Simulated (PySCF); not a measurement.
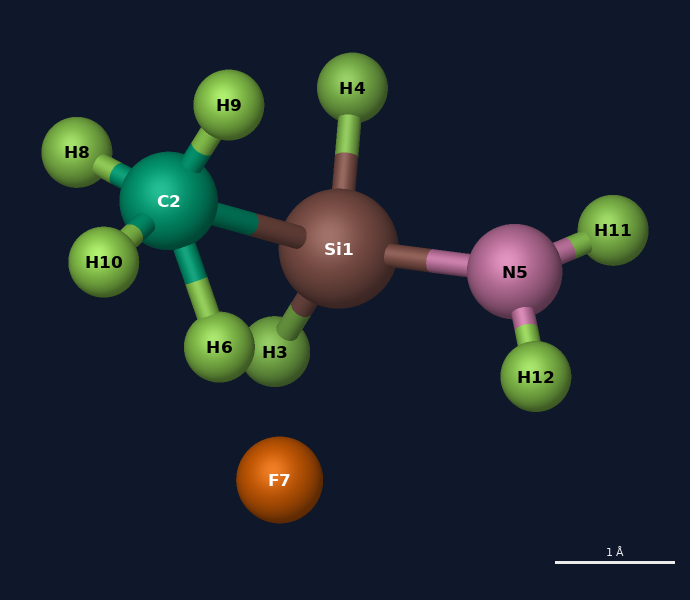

Figure made from data computed with PySCF.

Numbered structure. Geometry: start.

Q: Which bond is the longest?

A: Si1–C2, 2.092 Å.

Cost: the PBE0-D4/def2-SVP run behind this (12 atoms in its input) took 60 s of wall time on 4 threads of AMD EPYC 9R45. The host was shared with other jobs.
